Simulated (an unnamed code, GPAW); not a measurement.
# Ballistic transport through an Al chain with one Ag atom in line, from relaxation to T(E)

How well does an Al chain with one Ag atom in line conduct once its atoms have relaxed, and how much do cheaper levels lose?

Method: unnamed-code plane waves; relaxation of the junction with the lead ends held, in the first sound run; inputs show where later runs differ, in GPAW 26.7.0 and the unnamed code.

## 1. The structure

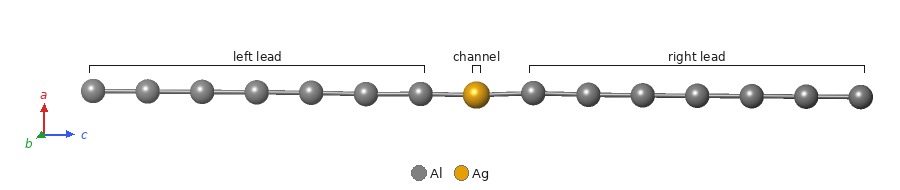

The starting structure, seen from the side, with the c axis across the page (aluminium grey, silver orange).

The cell holds 15 atoms: 14 Al and 1 Ag. Cell: a = 9.000 Å, b = 9.000 Å, c = 36.202 Å, α = 90.0°, β = 90.0°, γ = 90.0°. Regions: left lead, 7 atoms (7 Al); channel, 1 atom (1 Ag); right lead, 7 atoms (7 Al). Vacuum lies along a and b. The structure is stacked along c, and the current runs across the ab planes.

## 2. Relaxation

Transmission follows bond lengths closely, so the atoms between the held lead ends are relaxed first, from a slightly shaken start that lets symmetry break.

input.yaml reads:

```yaml
crystal:
  lattice:
    - [9.0, 0.0, 0.0]
    - [0.0, 9.0, 0.0]
    - [0.0, 0.0, 36.2024]
  atoms:
    - { symbol: Al, position: [0.5, 0.5, 0.0331469737] }
    - { symbol: Al, position: [0.5, 0.5, 0.099440921] }
    - { symbol: Al, position: [0.5, 0.5, 0.1657348684] }
    - { symbol: Al, position: [0.5, 0.5, 0.2320288158] }
    - { symbol: Al, position: [0.5, 0.5, 0.2983227631] }
    - { symbol: Al, position: [0.4952304233, 0.4968781743, 0.3649431571] }
    - { symbol: Al, position: [0.4982530446, 0.501752054, 0.4315796662] }
    - { symbol: Ag, position: [0.4951882287, 0.5033902126, 0.4995064012] }
    - { symbol: Al, position: [0.5069802833, 0.5024289631, 0.5686426954] }
    - { symbol: Al, position: [0.500671626, 0.5007165931, 0.6356563527] }
    - { symbol: Al, position: [0.5, 0.5, 0.7016772369] }
    - { symbol: Al, position: [0.5, 0.5, 0.7679711842] }
    - { symbol: Al, position: [0.5, 0.5, 0.8342651316] }
    - { symbol: Al, position: [0.5, 0.5, 0.900559079] }
    - { symbol: Al, position: [0.5, 0.5, 0.9668530263] }
kpoints:
  mp_grid: { grid: [1, 1, 2] }
hamiltonian:
  xc: pbe
scf:
  occupations: { method: fermi_dirac, width: 0.1 }
relax:
  f_tol: 0.03
  max_steps: 80
  constraints: [{ sites: [0, 1, 2, 3, 4, 10, 11, 12, 13, 14] }]
```

The run is started by

```sh
> dft run input.yaml --threads 4 --pin off --max-ram 8192MiB --backend cpu --events-out ev --progress --plain --runs-dir out
```

Numbers of over 12 decimals in the logs are rounded to 6 here.

Log:

```text
Engine: dft, x86_64-unknown-linux-gnu
Pseudopotentials: kind: paw
Pseudopotential: Al, paw, valence charge 3, recommended cutoff 420 eV (normal), Al.paw
Pseudopotential: Ag, paw, valence charge 19, recommended cutoff 420 eV (normal), Ag.paw
Functional definition: PBE
  parameter kappa = 0.804
  parameter beta = 0.066725
  exchange = pbe_x(kappa = kappa, mu = beta*pi^2/3)
  correlation = pbe_c(beta = beta)
Crystal: 15 atoms, lattice volume = 2932.394 Å³
Basis set: ecut = 420 eV, 57341 PW (Γ), exchange–correlation on 128×128×486 points (8 copies of the dense FFT grid, shifted against one another)
Bands: 46, of which v1, the nominal top of the filled ones, is band 31 counted from 1 (30 counted from 0)
Symmetry: 1 space group operations
Space group: P1 (ITA 1), of the structure as read, at distance tolerance 1.4e-4 Å
k-points: 2
Non-local potential: Al, projectors of the file, l = 0: 2, l = 1: 2, l = 2: 1
Non-local potential: Ag, projectors of the file, l = 0: 3, l = 1: 2, l = 2: 2, l = 3: 1
PAW form: soft (Blöchl's): semilocal exchange-correlation on the pseudo side does not see the compensation charge
PAW one-centre angular grid: Al, 110 points (default); XC on 64 Gauss nodes
PAW one-centre angular grid: Ag, 590 points (default); XC on 64 Gauss nodes
Initial density: superposition of atomic densities (neutral atoms: chi_scale 0, normalization atom), corrected by the library's trained network
Initial wavefunctions: pseudopotential atomic-orbital guess
Functional: x = pbe(κ = 0.804, μ = 0.219515), c = pbe(β = 0.066725)
SCF iter   1: F=—  HF=-15088.554010 eV  |F-HF|=—  |Δ(HF+E_count)|=         —  Δρ=2.47e-3  dr2=3.29e0  ethr=1.77e-3  ⟨swp⟩=8.0  Hψ=481  notcnv=0
preconditioner: auto → LDOS  [metal: Δε(μ)=0.171 eV  Ē_g=4.357 eV  σ=0.100 eV  W_gap=0.37  n_scr=132 (ndim 8)  ℏωp=5.0 eV  f_vac=0.631  D(μ)=19.57/eV (n_scr^D=68)  β→1.0]
SCF iter   2: F=—  HF=-15088.432182 eV  |F-HF|=—  |Δ(HF+E_count)|=   1.22e-1  Δρ=1.07e-3  dr2=3.92e-1  ethr=1.77e-3  ⟨swp⟩=2.0  Hψ=112  notcnv=0
SCF iter   3: F=—  HF=-15088.428981 eV  |F-HF|=—  |Δ(HF+E_count)|=   3.20e-3  Δρ=6.57e-4  dr2=9.10e-2  ethr=6.42e-4  ⟨swp⟩=1.5  Hψ=93  notcnv=0
SCF iter   4: F=—  HF=-15088.425601 eV  |F-HF|=—  |Δ(HF+E_count)|=   3.38e-3  Δρ=4.11e-4  dr2=1.36e-2  ethr=1.49e-4  ⟨swp⟩=2.0  Hψ=102  notcnv=0
SCF iter   5: F=—  HF=-15088.424784 eV  |F-HF|=—  |Δ(HF+E_count)|=   8.17e-4  Δρ=1.81e-4  dr2=2.34e-3  ethr=2.24e-5  ⟨swp⟩=2.0  Hψ=131  notcnv=0
SCF iter   6: F=—  HF=-15088.424629 eV  |F-HF|=—  |Δ(HF+E_count)|=   1.55e-4  Δρ=6.63e-5  dr2=4.39e-4  ethr=3.83e-6  ⟨swp⟩=2.0  Hψ=102  notcnv=0
SCF iter   7: F=—  HF=-15088.424625 eV  |F-HF|=—  |Δ(HF+E_count)|=   4.21e-6  Δρ=2.14e-5  dr2=4.84e-5  ethr=7.20e-7  ⟨swp⟩=2.5  Hψ=146  notcnv=0
SCF iter   8: F=-15088.424619 eV  HF=-15088.424622 eV  |F-HF|=2.39e-6  |Δ(HF+E_count)|=   3.26e-6  Δρ=7.30e-6  dr2=4.69e-6  ethr=3.69e-8  ⟨swp⟩=5.0  Hψ=294  notcnv=0
SCF 1 converged in 8 iterations: F = -15088.424619 eV  dr2 = 4.69e-6
  greatest PAW one-centre occupation: 1.000 electrons in one spin orbital (limit 2), on the Ag atom at site 7 (counted from 0), in its partial waves of l = 0
relax step   1: F+E_penalty+E_count = -15088.42461937 eV  Δ(F+E_penalty+E_count) = +0.000e0 eV  max|allowed force component| = 6.593e-1 eV/Å  Δτ_max = 0.0000 Å  (8 SCF iters, dr2 threshold 2.25e-5 eV, accepted)
Initial density: handed on by an earlier stage of this run
Initial wavefunctions: those handed on with the density
iter 1 solved again at ethr=4.45e-4 eV; its pass at ethr=3.10e-3 eV (dr2=2.71e-1 eV) is discarded
SCF iter   1: F=—  HF=-15088.463634 eV  |F-HF|=—  |Δ(HF+E_count)|=         —  Δρ=6.21e-4  dr2=2.61e-1  ethr=4.45e-4  ⟨swp⟩=1.0  Hψ=248  notcnv=0
preconditioner: auto → LDOS  [metal: Δε(μ)=0.069 eV  Ē_g=4.322 eV  σ=0.100 eV  W_gap=0.17  n_scr=132 (ndim 8)  ℏωp=5.0 eV  f_vac=0.620  D(μ)=21.30/eV (n_scr^D=84)  β→1.0]
SCF iter   2: F=—  HF=-15088.457782 eV  |F-HF|=—  |Δ(HF+E_count)|=   5.85e-3  Δρ=3.49e-4  dr2=2.88e-2  ethr=4.28e-4  ⟨swp⟩=1.0  Hψ=92  notcnv=0
SCF iter   3: F=—  HF=-15088.456518 eV  |F-HF|=—  |Δ(HF+E_count)|=   1.26e-3  Δρ=1.86e-4  dr2=1.87e-3  ethr=4.72e-5  ⟨swp⟩=2.0  Hψ=102  notcnv=0
SCF iter   4: F=—  HF=-15088.456618 eV  |F-HF|=—  |Δ(HF+E_count)|=   9.94e-5  Δρ=6.76e-5  dr2=3.08e-4  ethr=3.07e-6  ⟨swp⟩=2.5  Hψ=143  notcnv=0
SCF iter   5: F=—  HF=-15088.456594 eV  |F-HF|=—  |Δ(HF+E_count)|=   2.35e-5  Δρ=2.21e-5  dr2=4.19e-5  ethr=5.04e-7  ⟨swp⟩=2.5  Hψ=125  notcnv=0
SCF iter   6: F=-15088.456594 eV  HF=-15088.456597 eV  |F-HF|=3.40e-6  |Δ(HF+E_count)|=   3.38e-6  Δρ=8.16e-6  dr2=6.23e-6  ethr=4.45e-8  ⟨swp⟩=5.0  Hψ=290  notcnv=0
SCF 2 converged in 6 iterations: F = -15088.456594 eV  dr2 = 6.23e-6
relax step   2: F+E_penalty+E_count = -15088.45659405 eV  Δ(F+E_penalty+E_count) = -3.197e-2 eV  max|allowed force component| = 3.690e-2 eV/Å  Δτ_max = 0.0457 Å  (6 SCF iters, dr2 threshold 2.72e-5 eV, accepted)
SCF iter   1: F=—  HF=-15088.457092 eV  |F-HF|=—  |Δ(HF+E_count)|=         —  Δρ=1.25e-4  dr2=1.17e-3  ethr=5.49e-4  ⟨swp⟩=2.0  Hψ=138  notcnv=0
preconditioner: auto → LDOS  [metal: Δε(μ)=0.074 eV  Ē_g=4.333 eV  σ=0.100 eV  W_gap=0.18  n_scr=132 (ndim 8)  ℏωp=5.0 eV  f_vac=0.620  D(μ)=21.73/eV (n_scr^D=84)  β→1.0]
SCF iter   2: F=—  HF=-15088.457226 eV  |F-HF|=—  |Δ(HF+E_count)|=   1.34e-4  Δρ=1.04e-4  dr2=5.44e-4  ethr=1.91e-6  ⟨swp⟩=2.0  Hψ=167  notcnv=0
SCF iter   3: F=—  HF=-15088.457087 eV  |F-HF|=—  |Δ(HF+E_count)|=   1.39e-4  Δρ=2.34e-5  dr2=2.76e-5  ethr=8.92e-7  ⟨swp⟩=2.0  Hψ=138  notcnv=0
SCF iter   4: F=—  HF=-15088.457358 eV  |F-HF|=—  |Δ(HF+E_count)|=   2.72e-4  Δρ=7.81e-6  dr2=4.47e-6  ethr=4.53e-8  ⟨swp⟩=2.0  Hψ=135  notcnv=0
SCF iter   5: F=—  HF=-15088.457359 eV  |F-HF|=—  |Δ(HF+E_count)|=   1.18e-6  Δρ=7.16e-6  dr2=1.89e-6  ethr=7.33e-9  ⟨swp⟩=2.0  Hψ=144  notcnv=0
SCF iter   6: F=—  HF=-15088.457359 eV  |F-HF|=—  |Δ(HF+E_count)|=   2.10e-7  Δρ=2.48e-6  dr2=3.31e-7  ethr=3.09e-9  ⟨swp⟩=2.0  Hψ=137  notcnv=0
SCF iter   7: F=-15088.457359 eV  HF=-15088.457359 eV  |F-HF|=2.43e-8  |Δ(HF+E_count)|=   2.32e-8  Δρ=8.00e-7  dr2=6.29e-8  ethr=1.64e-10  ⟨swp⟩=5.0  Hψ=311  notcnv=0
SCF 3 converged in 7 iterations: F = -15088.457359 eV  dr2 = 6.29e-8
relax step   3: F+E_penalty+E_count = -15088.45735919 eV  Δ(F+E_penalty+E_count) = -7.651e-4 eV  max|allowed force component| = 1.580e-2 eV/Å  Δτ_max = 0.0136 Å  (7 SCF iters, accepted)
[... from here on, the SCF cycles and remarks between the steps are left out ...]
relax step   4: F+E_penalty+E_count = -15088.46292861 eV  Δ(F+E_penalty+E_count) = -5.569e-3 eV  max|allowed force component| = 9.370e-2 eV/Å  Δτ_max = 0.1273 Å  (10 SCF iters, accepted)
relax step   5: F+E_penalty+E_count = -15088.48170848 eV  Δ(F+E_penalty+E_count) = -1.878e-2 eV  max|allowed force component| = 1.655e-1 eV/Å  Δτ_max = 0.1960 Å  (9 SCF iters, dr2 threshold 1.61e-6 eV, accepted)
relax step   6: F+E_penalty+E_count = -15088.51430913 eV  Δ(F+E_penalty+E_count) = -3.260e-2 eV  max|allowed force component| = 1.518e-1 eV/Å  Δτ_max = 0.1972 Å  (7 SCF iters, dr2 threshold 2.74e-5 eV, accepted)
relax step   7: F+E_penalty+E_count = -15088.54914986 eV  Δ(F+E_penalty+E_count) = -3.484e-2 eV  max|allowed force component| = 1.432e-1 eV/Å  Δτ_max = 0.1951 Å  (7 SCF iters, dr2 threshold 1.94e-5 eV, accepted)
relax step   8: F+E_penalty+E_count = -15088.57118274 eV  Δ(F+E_penalty+E_count) = -2.203e-2 eV  max|allowed force component| = 5.790e-2 eV/Å  Δτ_max = 0.1929 Å  (7 SCF iters, dr2 threshold 1.73e-5 eV, accepted)
relax step   9: F+E_penalty+E_count = -15088.57529408 eV  Δ(F+E_penalty+E_count) = -4.111e-3 eV  max|allowed force component| = 3.176e-2 eV/Å  Δτ_max = 0.1901 Å  (10 SCF iters, accepted)
relax step  10: F+E_penalty+E_count = -15088.57759188 eV  Δ(F+E_penalty+E_count) = -2.298e-3 eV  max|allowed force component| = 3.573e-2 eV/Å  Δτ_max = 0.1299 Å  (10 SCF iters, accepted)
relax step  11: F+E_penalty+E_count = -15088.57916905 eV  Δ(F+E_penalty+E_count) = -1.577e-3 eV  max|allowed force component| = 2.747e-2 eV/Å  Δτ_max = 0.1009 Å  (10 SCF iters, accepted)
relax step  12: F+E_penalty+E_count = -15088.57933764 eV  Δ(F+E_penalty+E_count) = -1.686e-4 eV  max|allowed force component| = 3.623e-2 eV/Å  Δτ_max = 0.0577 Å  (9 SCF iters, accepted)
SCF iter   1: F=—  HF=-15088.579290 eV  |F-HF|=—  |Δ(HF+E_count)|=         —  Δρ=8.00e-5  dr2=1.53e-3  ethr=3.76e-6  ⟨swp⟩=3.0  Hψ=206  notcnv=0
preconditioner: auto → LDOS  [metal: Δε(μ)=0.128 eV  Ē_g=4.274 eV  σ=0.100 eV  W_gap=0.30  n_scr=132 (ndim 8)  ℏωp=5.0 eV  f_vac=0.616  D(μ)=21.05/eV (n_scr^D=84)  β→1.0]
SCF iter   2: F=—  HF=-15088.579198 eV  |F-HF|=—  |Δ(HF+E_count)|=   9.21e-5  Δρ=3.38e-5  dr2=9.95e-5  ethr=2.50e-6  ⟨swp⟩=1.0  Hψ=108  notcnv=0
SCF iter   3: F=—  HF=-15088.579487 eV  |F-HF|=—  |Δ(HF+E_count)|=   2.89e-4  Δρ=2.75e-5  dr2=2.90e-5  ethr=1.63e-7  ⟨swp⟩=2.0  Hψ=138  notcnv=0
SCF iter   4: F=—  HF=-15088.579481 eV  |F-HF|=—  |Δ(HF+E_count)|=   5.60e-6  Δρ=7.86e-6  dr2=3.79e-6  ethr=4.75e-8  ⟨swp⟩=2.0  Hψ=135  notcnv=0
SCF iter   5: F=—  HF=-15088.579481 eV  |F-HF|=—  |Δ(HF+E_count)|=   2.48e-7  Δρ=2.87e-6  dr2=7.69e-7  ethr=6.21e-9  ⟨swp⟩=2.0  Hψ=111  notcnv=0
SCF iter   6: F=—  HF=-15088.579481 eV  |F-HF|=—  |Δ(HF+E_count)|=   6.12e-8  Δρ=1.41e-6  dr2=1.38e-7  ethr=1.26e-9  ⟨swp⟩=2.5  Hψ=140  notcnv=0
SCF iter   7: F=-15088.579481 eV  HF=-15088.579481 eV  |F-HF|=6.87e-9  |Δ(HF+E_count)|=   4.28e-9  Δρ=4.75e-7  dr2=2.09e-8  ethr=1.64e-10  ⟨swp⟩=4.5  Hψ=289  notcnv=0
SCF 13 converged in 7 iterations: F = -15088.579481 eV  dr2 = 2.09e-8
relax step  13: F+E_penalty+E_count = -15088.57948102 eV  Δ(F+E_penalty+E_count) = -1.434e-4 eV  max|allowed force component| = 3.623e-3 eV/Å  Δτ_max = 0.0081 Å  (7 SCF iters, accepted)
SCF converged after 7 iterations
Free energy (F): -15088.579481 eV
Harris-Foulkes:  -15088.579481 eV  (|F-HF|=6.87e-9)
Internal energy: -15087.885842 eV  (E = F + TS)
E sigma→0 (E₀):  -15088.232662 eV
Entropy (-TS):   -0.693639 eV (-46.243 meV/atom)
Fermi energy:    -2.947069 eV
--- Per-component energies (eV) ---
  E_band       = -864.749233
  E_kinetic    = 792.627084
  E_local      = -8776.056199  (includes V_loc(G=0)·N_el)
  E_nonlocal   = 238.531367
  E_hartree    = 3963.226794
  E_xc         = -698.023515
  E_vxc        = -580.942646  (∫ρ·V_xc dr)
  E_paw        = -10446.315973  (= ΣΔE_a)
  E_vpaw       = -465.364358  (= ΣTr[D̂ρ^β])
  E_aug_tail   = 0.000283  (compensation charges beyond the density's cutoff)
  E_ewald      = -161.875684
  E_smearing   = -0.693639  (= −TS)
  E_closure    = -0.000000  (closes the sum)
  Σ components = -15088.579481   (vs F -15088.579481, Δ=0.00e0)
--- Forces (eV/Å), atoms counted from 1 ---
  atom   1  Al     0.00392581     0.00309474    -0.00132919
  atom   2  Al    -0.02510628    -0.01984883    -0.01804595
  atom   3  Al     0.07310084     0.05800895    -0.08492996
  atom   4  Al    -0.10766395    -0.08575594    -0.15945361
  atom   5  Al     0.05582546     0.04538124     0.69353358
  atom   6  Al    -0.00058951    -0.00152286    -0.00362331
  atom   7  Al     0.00116626     0.00091929     0.00357909
  atom   8  Ag    -0.00142223    -0.00063385    -0.00186577
  atom   9  Al     0.00054342     0.00041614    -0.00144018
  atom  10  Al     0.00022129    -0.00084447    -0.00024215
  atom  11  Al     0.05544859     0.04517383    -0.69675906
  atom  12  Al    -0.10775979    -0.08603042     0.16306848
  atom  13  Al     0.07372678     0.05864190     0.08724826
  atom  14  Al    -0.02547079    -0.02017225     0.01833901
  atom  15  Al     0.00402665     0.00315275     0.00190696
  max |Σ_I F_I| component: 2.75e-5 eV/Å
--- Relaxed structure (13 steps of the walk, 13 accepted, 0 SCFs on fresh bases) ---
  F+E_penalty+E_count = -15088.57948102 eV   max|allowed force component| = 3.623e-3 eV/Å
  atoms:
    - { symbol: Al, position: [0.5, 0.5, 0.033147] }
    - { symbol: Al, position: [0.5, 0.5, 0.099441] }
    - { symbol: Al, position: [0.5, 0.5, 0.1657348684] }
    - { symbol: Al, position: [0.5, 0.5, 0.2320288158] }
    - { symbol: Al, position: [0.5, 0.5, 0.298323] }
    - { symbol: Al, position: [0.419383, 0.435985, 0.362228] }
    - { symbol: Al, position: [0.490837, 0.493062, 0.429785] }
    - { symbol: Ag, position: [0.498256, 0.498874, 0.500171] }
    - { symbol: Al, position: [0.490069, 0.492425, 0.570531] }
    - { symbol: Al, position: [0.417713, 0.434501, 0.638000] }
    - { symbol: Al, position: [0.5, 0.5, 0.7016772369] }
    - { symbol: Al, position: [0.5, 0.5, 0.767971] }
    - { symbol: Al, position: [0.5, 0.5, 0.8342651316] }
    - { symbol: Al, position: [0.5, 0.5, 0.900559] }
    - { symbol: Al, position: [0.5, 0.5, 0.966853] }
```

Wall time 69 s (4 threads of Intel Xeon 6975P-C (Granite Rapids), shared host); peak memory 2.4 GiB; 4.2 min of CPU time.

Step by step:

```
step  energy less that of the first step (eV)  largest force component (eV/Å)
   1                                   0.0000                          0.6593
   2                                  -0.0320                          0.0369
   3                                  -0.0327                          0.0158
   4                                  -0.0383                          0.0937
   5                                  -0.0571                          0.1655
   6                                  -0.0897                          0.1518
   7                                  -0.1245                          0.1432
   8                                  -0.1466                          0.0579
   9                                  -0.1507                          0.0318
  10                                  -0.1530                          0.0357
  11                                  -0.1546                          0.0275
  12                                  -0.1547                          0.0362
  13                                  -0.1549                          0.0036
```

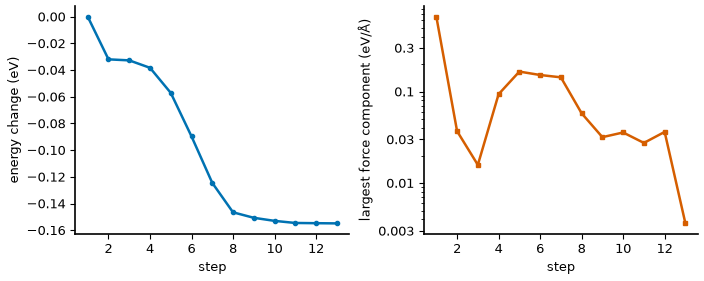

Energy and largest force along the relaxation.

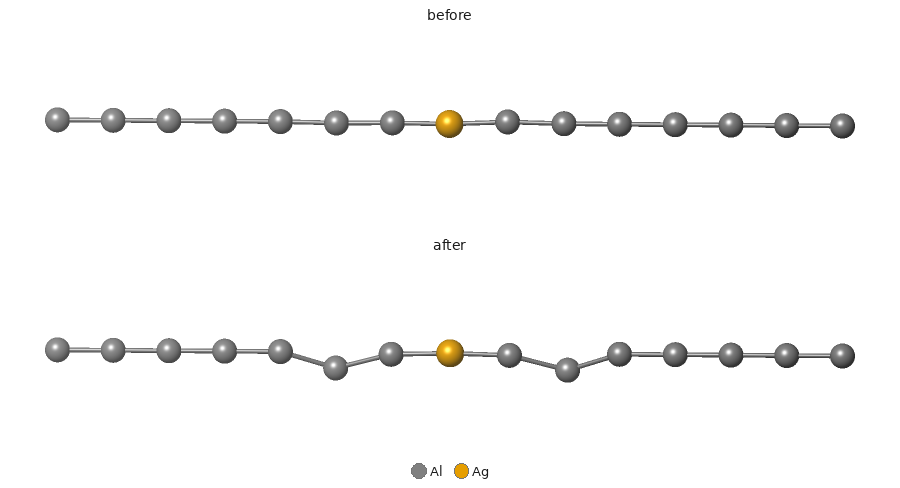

Before and after, at one scale.

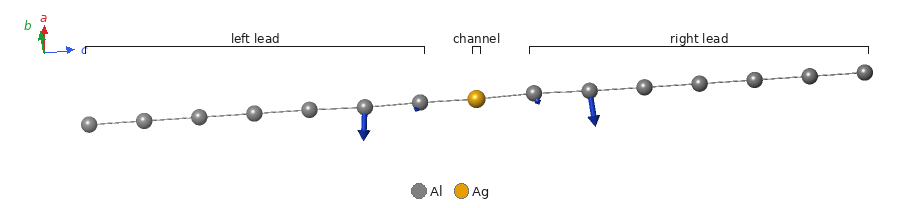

Displacements in the relaxation, exaggerated; the longest in the cell stands for 0.96 Å.

The atoms that moved most (Å):

```
atom      dx      dy      dz  length
Al10  -0.747  -0.596   0.085   0.959
 Al6  -0.683  -0.548  -0.098   0.881
 Al9  -0.152  -0.090   0.068   0.190
 Al7  -0.067  -0.078  -0.065   0.122
 Ag8   0.028  -0.041   0.024   0.055
```

Numbers from this step:

```
free energy         : -15088.5795 eV
smearing term TS    : 0.6936 eV
symmetry operations : 1
```

The relaxation lowered the energy of the cell by 0.155 eV.

[end of part 1 of 4]

[Logs are printed without paths, hosts, clocks, repeated set-up lines and the standing remarks that a program may print on its own settings, such as how far it seeks lower states.]

[Hosts, paths, dates, database ids (printed as entryN), source tags and the programs' standing remarks are cut or masked in the printed files.]
